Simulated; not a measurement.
A series of calculations on NaZnCl3

**1. Relaxation**

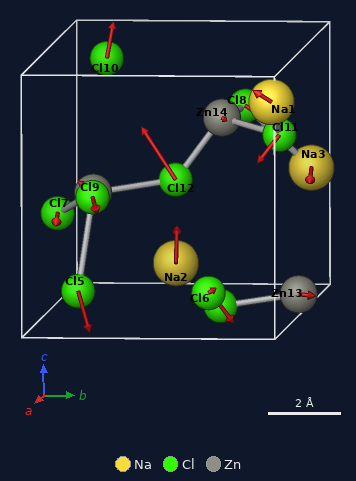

This is a relaxation of an amorphous cell of composition NaZnCl3 (coarse preliminary run). The starting structure is drawn; red arrows show the displacements (the part carried along by the change of the cell is left out), at their true length.

The picture is a ball-and-stick view of the cell of the calculation (origin shifted), seen slightly off an axis.

Case: the quenched liquid.

The calculation used DFT PBE, scalar-relativistic, plane waves, PAW.

The input:
```yaml
crystal:
  lattice:
    - [7.374602, 0.04957, 0.024618]
    - [0.04957, 7.307944, 0.158941]
    - [0.024618, 0.158941, 7.574409]
  atoms:
    - { symbol: Na, position: [0.6567038709, 0.5658712583, 0.8049057261] }
    - { symbol: Na, position: [0.7564249099, 0.9903603039, 0.9997243484] }
    - { symbol: Na, position: [0.6888973901, 0.5115613846, 0.3518854066] }
    - { symbol: Cl, position: [0.1924144871, 0.2620277504, 0.9296123388] }
    - { symbol: Cl, position: [0.4244775276, 0.749778924, 0.0312019802] }
    - { symbol: Cl, position: [0.656685812, 0.3153459872, 0.0762714037] }
    - { symbol: Cl, position: [0.0662051695, 0.5910600763, 0.2515024953] }
    - { symbol: Cl, position: [0.8235021812, 0.2809407594, 0.6144723198] }
    - { symbol: Cl, position: [0.6076724498, 0.8471756624, 0.428147743] }
    - { symbol: Cl, position: [0.9631728451, 0.7638959537, 0.8215167754] }
    - { symbol: Cl, position: [0.3165620432, 0.5225775376, 0.6086151022] }
    - { symbol: Cl, position: [0.1653623607, 0.0792002935, 0.4031610405] }
    - { symbol: Zn, position: [0.174570552, 0.5666977984, 0.9723354701] }
    - { symbol: Zn, position: [0.1274674898, 0.2538067426, 0.632432399] }
    - { symbol: Zn, position: [0.3116803406, 0.7849314181, 0.3824084436] }
  symmetry: { detect: false }
basis:
  ecutwfc: 420
kpoints:
  mp_grid: { grid: [1, 1, 1], shift: [0.25, 0.25, 0.25] }
hamiltonian:
  xc: pbe
scf:
  occupations: { method: gaussian, width: 0.1 }
  lower_state_search: "off"
output:
  forces: true
  stress: true
  eigenvalues: true
relax:
  adjacent_minimum: "off"
  f_tol: 0.04
  max_steps: 70
  cell: { stress_tol: 0.3 }
```

Run as
```bash
dft run input.yaml --threads 2 --pin off --max-ram 5120MiB --backend cpu --events-out ev --progress --plain --runs-dir out
```

**Atoms of which element are displaced furthest, and by how much?**

Chlorine: up to 1.82 Å, against 1.34 Å for sodium.

**Describe the change and its energy.**

The atom that moves furthest relative to the cell is Cl12 (1.82 Å along [−1 −3 3]). Largest moves by element: Cl 1.82 Å, Na 1.34 Å, Zn 0.57 Å. Cell: a 7.375 → 7.626 Å (+3.4 %), b 7.310 → 6.794 Å (−7.1 %), c 7.576 → 9.270 Å (+22.4 %), α 87.6° → 97.2°, β 89.6° → 86.7°, γ 89.2° → 89.4°. Volume +16.6 %. Among the contacts that change: Cl5–Zn15 2.804 → 4.890 Å, Na1–Cl9 3.464 → 5.378 Å, Na1–Cl11 2.952 → 3.915 Å, Na2–Cl9 3.539 → 2.747 Å. Near contacts open: Na1–Cl11 (2.95 → 3.92 Å). Among the angles between lasting bonds that change: Cl6–Na1–Cl8 84.3° → 137.3°, Na1–Cl8–Na3 77.1° → 127.3°, Cl6–Na2–Cl10 151.1° → 107.0°. Over 19 accepted moves (22 points after the start) the energy falls by 1.307 eV per cell of the calculation. Largest force component left free by the constraints: 0.83 eV/Å at the start, 0.034 eV/Å at the end. Pressure: 0.46 GPa at the start and 0.03 GPa at the end. The line search rejected the trial step at point 12 of the run, counted from 0. At 2 points the geometry stayed and the basis and grid were re-selected for the new cell (energy shift of 62.8 meV per cell of the calculation at most each time).

Limits of the set-up: the periodic images lie only 7.3 Å apart, so the values are limited by the cell's size.

**2. Dynamics**

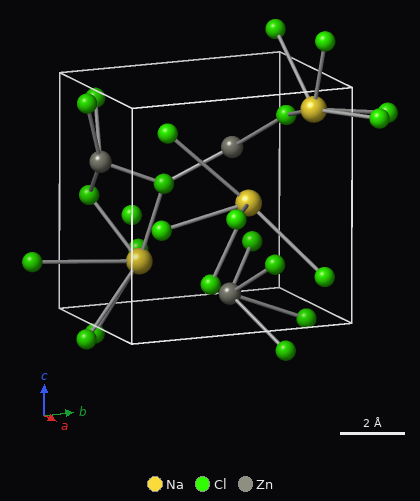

Starting frame of a dynamics run of an amorphous cell of composition NaZnCl3 (15 atoms in the cell). Style: ball-and-stick. Shown: the simulation cell, slightly off an axis. Bonds to atoms that aren't drawn are left out.

These are results of an electronic-structure code, DFT PBE, scalar-relativistic, plane waves, PAW, not measurements.

The input:
```yaml
crystal:
  lattice:
    - [7.374602, 0.04957, 0.024618]
    - [0.04957, 7.307944, 0.158941]
    - [0.024618, 0.158941, 7.574409]
  atoms:
    - { symbol: Na, position: [0.9137372841, 0.5585214842, 0.536171676] }
    - { symbol: Na, position: [0.9794272738, 0.8320280111, 0.9194857208] }
    - { symbol: Na, position: [0.1253898028, 0.3221406233, 0.1910365101] }
    - { symbol: Cl, position: [0.3043893346, 0.0237563301, 0.9126624362] }
    - { symbol: Cl, position: [0.6265570931, 0.8234582432, 0.8428148573] }
    - { symbol: Cl, position: [0.7589756255, 0.438091276, 0.1772553455] }
    - { symbol: Cl, position: [0.1255860869, 0.8352970838, 0.229775811] }
    - { symbol: Cl, position: [0.9650825721, 0.1463204297, 0.4627982682] }
    - { symbol: Cl, position: [0.5879229003, 0.7867897565, 0.2047930748] }
    - { symbol: Cl, position: [0.9258715311, 0.1860241279, 0.8655598933] }
    - { symbol: Cl, position: [0.2268241656, 0.3996455158, 0.5277048963] }
    - { symbol: Cl, position: [0.5921346666, 0.1333122666, 0.4742026246] }
    - { symbol: Zn, position: [0.2783743449, 0.6926870654, 0.6654271985] }
    - { symbol: Zn, position: [0.1898542329, 0.1235953027, 0.6399155784] }
    - { symbol: Zn, position: [0.3182601387, 0.6707743636, 0.0513947901] }
  symmetry: { detect: false }
basis:
  ecutwfc: 320
  xc_grid: 1
kpoints:
  mp_grid: { grid: [1, 1, 1], shift: [0.0, 0.0, 0.0] }
hamiltonian:
  xc: pbe
scf:
  occupations: { method: fermi_dirac, width: 0.1379 }
  lower_state_search: "off"
  convergence: { dr2_threshold: 1.0e-05 }
output:
  forces: true
  stress: true
md:
  timestep: 3.0
  n_steps: 24
  ensemble: nvt_langevin
  friction: 0.03
  temperature: 1600.0
  initial_velocities: maxwell_boltzmann
  seed: 81282
```

Launched with:
```bash
dft run input.yaml --threads 2 --pin off --max-ram 5120MiB --backend cpu --events-out ev --progress --plain --runs-dir out
```

What does the trajectory do?

Over the second half the temperature averages 1723 K (spread ±395 K). The potential energy still changes at the end, so equilibrium isn't shown. The potential energy in the second half lies on average 126 meV per atom below the first frame. The mean pressure there is 3.4 GPa. Root-mean-square distances from the starting positions over the second half, with the common drift of all atoms taken out: Na 0.42 Å, Cl 0.36 Å, Zn 0.30 Å. The run lasts only 72 fs, too short to tell vibration from diffusion.

Along the run (each row but the first and the last is the mean over the interval that it begins):

```json
{"time (fs)": "0.0", "potential energy (meV/atom)": "0.0", "T (K)": "1493", "p (GPa)": "3.8"}
{"time (fs)": "12.0", "potential energy (meV/atom)": "-9.6", "T (K)": "1440", "p (GPa)": "3.0"}
{"time (fs)": "24.0", "potential energy (meV/atom)": "-46.6", "T (K)": "1216", "p (GPa)": "2.4"}
{"time (fs)": "36.0", "potential energy (meV/atom)": "-84.8", "T (K)": "1208", "p (GPa)": "2.3"}
{"time (fs)": "48.0", "potential energy (meV/atom)": "-110.3", "T (K)": "1799", "p (GPa)": "3.3"}
{"time (fs)": "60.0", "potential energy (meV/atom)": "-163.5", "T (K)": "2078", "p (GPa)": "4.2"}
{"time (fs)": "72.0", "potential energy (meV/atom)": "-207.1", "T (K)": "2053", "p (GPa)": "4.3"}
```

The paths of the atoms:

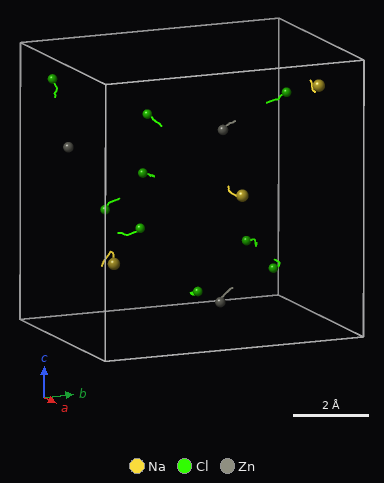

Limits of the set-up: the cutoff lies below the recommended one; the periodic images lie only 7.3 Å apart, so the values are limited by the cell's size.

The run took 22 s on 2 threads of Arm Neoverse V2, with other jobs on the host, peak memory 0.38 GiB.

**3. Dynamics**

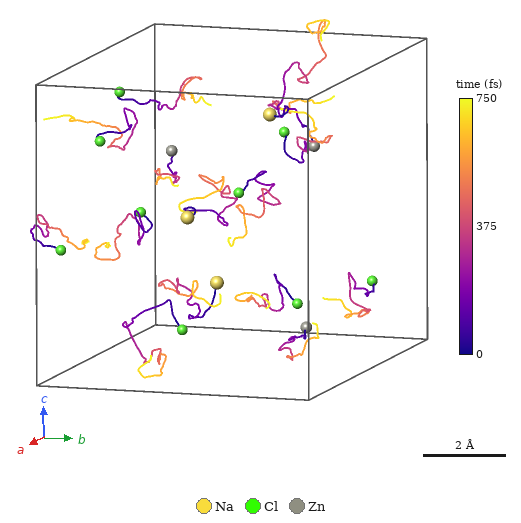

Molecular dynamics of an amorphous cell of composition NaZnCl3 (15 atoms in the cell), 750 fs long. Lines trace each atom's path, coloured by time; spheres stand at the starting positions. Seen slightly off an axis in the simulation cell.

The calculation used an electronic-structure code, DFT PBE, scalar-relativistic, plane waves, PAW. Settings: plane-wave cutoff 420 eV; k-point mesh 1 × 1 × 1; Fermi-Dirac smearing 0.138 eV; set temperature 1600 K; time step 3 fs.

**How do the atoms move?**

Root-mean-square distances from the starting positions over the second half, with the common drift of all atoms taken out: Na 1.76 Å, Zn 1.24 Å, Cl 1.23 Å. Against the typical shortest distance between atoms in the first frame, about 2.3 Å these are large excursions, but over 750 fs one can't yet tell strong vibration from the start of diffusion. 3 of the 15 free atoms end more than three quarters of that spacing from the start. Bond changes: 2 Cl–Cl bonds form between 63 fs and 192 fs; 2 Cl–Cl bonds break between 294 fs and 747 fs.

Limits of the set-up: the periodic images lie only 7.3 Å apart, so the values are limited by the cell's size.

The run took 3.8 min on 2 threads of Arm Neoverse V2, on a shared host, peak memory 0.44 GiB.
